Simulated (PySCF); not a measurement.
# TiN (doublet): what the fields show

```yaml
atoms:
  - { symbol: Ti, position_ang: [0.0000, 0.0000, -0.3483] }
  - { symbol: N, position_ang: [0.0000, 0.0000, 1.1927] }
```

The calculation used PySCF 2.14.0, PBE0/def2-TZVPP, non-relativistic Hamiltonian with scalar-relativistic core potentials where named, at a bond length of 1.541 Å.

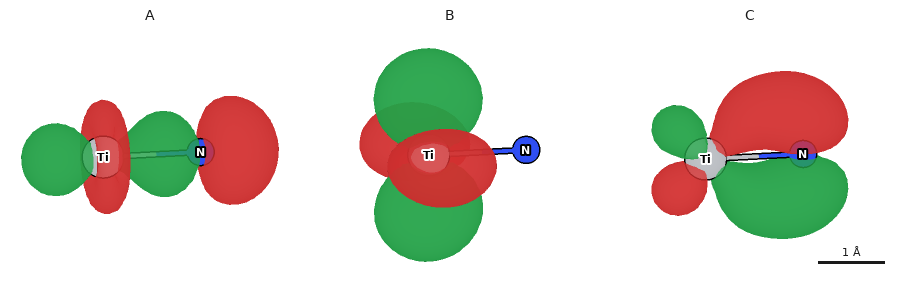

Figure 1. Three frontier α-spin orbitals, each drawn at the value that holds 80 % of its norm (green and red are the two phases), in no order; of a degenerate pair one member is drawn.

> Label each orbital by symmetry, say whether it is occupied, and order them by energy.

Orbital C: π, occupied in this spin, −7.99 eV; bonding, with no node between the atoms.
Orbital A: σ, occupied in this spin, −7.51 eV; shared between the atoms (Ti 45 %, N 55 %).
Orbital B: δ, empty in this spin, −2.48 eV; almost wholly on Ti.

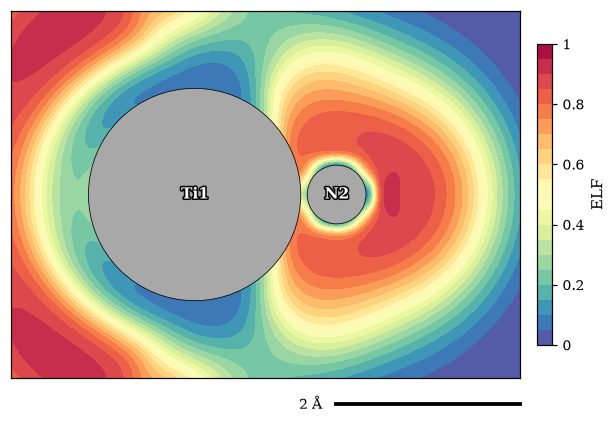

Figure 2. Electron localisation function on a plane that holds the molecular axis. Grey discs cover the atomic cores.

> Describe what can be read from this map.

- Atoms in the plane: Ti and N.
- Ti–N (1.54 Å): the ELF peaks at about 0.75 in the valence shell of N, 0.6 Å from its nucleus, and is about 0.55 at the midpoint.

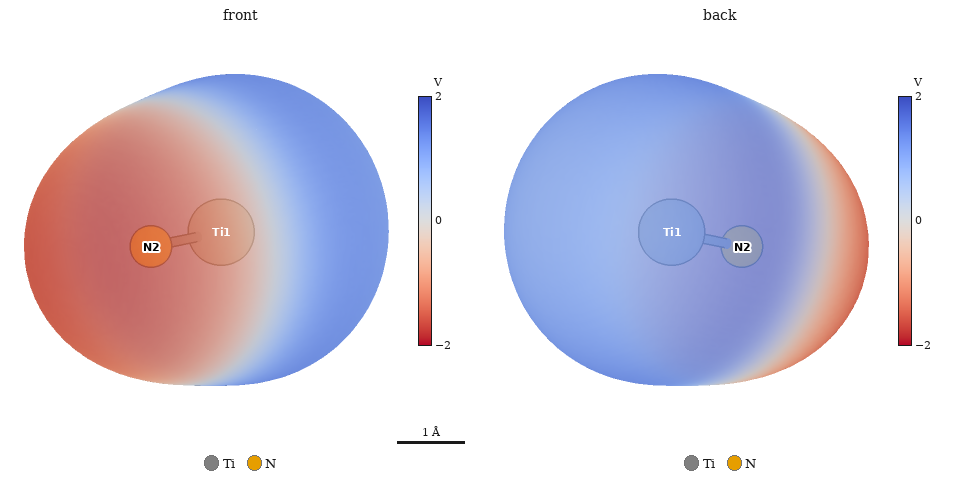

Figure 3. The molecular electrostatic potential painted on the density surface at 0.001 e/bohr³, seen from the front and from behind; the colour scale runs from red (negative) to blue (positive).

> Which sites attract a positive test charge, and which a negative one?

A positive charge is drawn to the negative regions and a negative charge to the positive ones. The most negative region (about −1.6 V, or −37 kcal/mol for a unit charge) lies over N2, the most positive (about +1.3 V, or +30 kcal/mol for a unit charge) over Ti1. N2 is a likely acceptor of a hydrogen bond.
